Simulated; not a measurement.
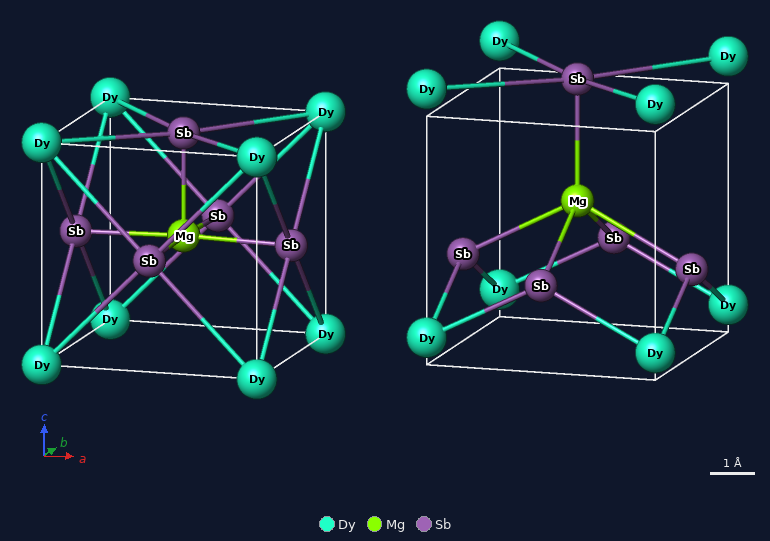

Two geometries of a crystal of DyMgSb3 (a generated structure, set up in P4mm) (coarse preliminary run), drawn at one scale. One is the start of a relaxation, the other its converged end. Style: ball-and-stick. Shown: the cell of the calculation, slightly off an axis.

Method: DFT PBE, scalar-relativistic, plane waves, PAW; 4f electrons in the core of a trivalent norm-conserving potential. (plane-wave cutoff 630 eV; k-point mesh 4 × 4 × 4; occupations gaussian; smearing width 0.1 eV; no spin polarisation; cell and atoms relaxed; force threshold 0.04 eV/Å; at most 70 steps)

### Which geometry has the lower energy?

The right one is the relaxed one. The energy falls by 1.625 eV per cell of the calculation in 11 accepted moves (13 points after the start). Largest force component: 2.9 eV/Å at the start, 0.0052 eV/Å at the end. Pressure: 5.72 GPa at the start and 0.18 GPa at the end. The line search rejected the trial step at point 9 of the run. The SCF was repeated once at an unchanged geometry on a basis and grid sized afresh for the cell, which shifted the energy by 23.4 meV per cell of the calculation at most. The largest moves relative to the cell, 0.88 Å, are those of Sb atoms. By element the largest moves are Sb 0.88 Å, Dy 0.64 Å, Mg 0.48 Å. Cell: a = b 5.160 → 5.482 Å (+6.2 %), c 5.188 → 5.805 Å (+11.9 %). Volume +26.3 %. Among the contacts that change: Dy–Sb 3.659 → 5.196 Å, Sb–Sb 3.756 → 3.144 Å, Dy–Sb 3.659 → 3.073 Å, Mg–Sb 2.581 → 3.087 Å. Bonds break, among them: Dy–Sb (3.66 → 5.20 Å). Bond angles that change, for instance: Mg–Sb–Mg 177.2° → 125.2°, Sb–Mg–Sb 177.2° → 125.2°, Dy–Sb–Dy 89.7° → 126.2°. The space group stays P4mm (No. 99).

The PBE cell relaxation behind this (5 atoms in its input) needed 3.4 min (wall time) on one thread of Arm Neoverse V2, with a peak memory of 0.5 GiB. Launch command: `dft run input.yaml --threads 1 --pin off --max-ram 2560MiB --backend cpu --events-out ev --progress --plain --runs-dir out`. The host was shared with other jobs. The program was a development build.
